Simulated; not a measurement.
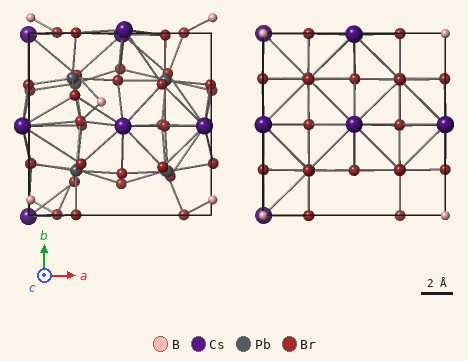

Two geometries of a defect cell of composition B$_{2}$Cs$_{6}$Pb$_{8}$Br$_{24}$, drawn at one scale. One is the start of a relaxation, the other its converged end. The picture is a ball-and-stick view of the cell of the calculation (origin shifted), seen along the c axis.

Level of theory: DFT, PBEsol, PAW, plane waves. Set-up: plane-wave cutoff 420 eV; k-point mesh 1 × 1 × 1; mesh shifted by (0.25, 0.25, 0.25); no spin polarisation; atoms relaxed in a fixed cell; force threshold 0.03 eV/Å; at most 80 steps.

### Which of the two is the end point?

The left one is the relaxed one. The energy falls by 5.142 eV per cell of the calculation in 22 geometry steps. Largest force component: 0.29 eV/Å at the start, 0.014 eV/Å at the end. A B atom moves most: 1.98 Å along [−2 2 1]. Largest moves by element: B 1.98 Å, Br 1.18 Å, Cs 0.66 Å, Pb 0.27 Å. The cell doesn't change. Among the contacts that change: B–Br 4.114 → 2.234 Å, B–Br 4.109 → 2.296 Å, B–Br 4.110 → 2.364 Å, B–Br 4.133 → 2.416 Å. New bonds form: B–Br (4.11 → 2.23 Å), B–Br (4.11 → 2.30 Å), B–Br (4.11 → 2.36 Å), B–Br (4.13 → 2.42 Å). Among the angles between lasting bonds that change: Pb–Br–Pb 179.2° → 136.1°, Pb–Br–Pb 179.0° → 142.8°, Pb–Br–Pb 178.3° → 145.8°. The run took 29 s on 1 × NVIDIA GB300 Max-Q with 8 threads of Arm Neoverse-V2, peak memory 2.1 GiB.
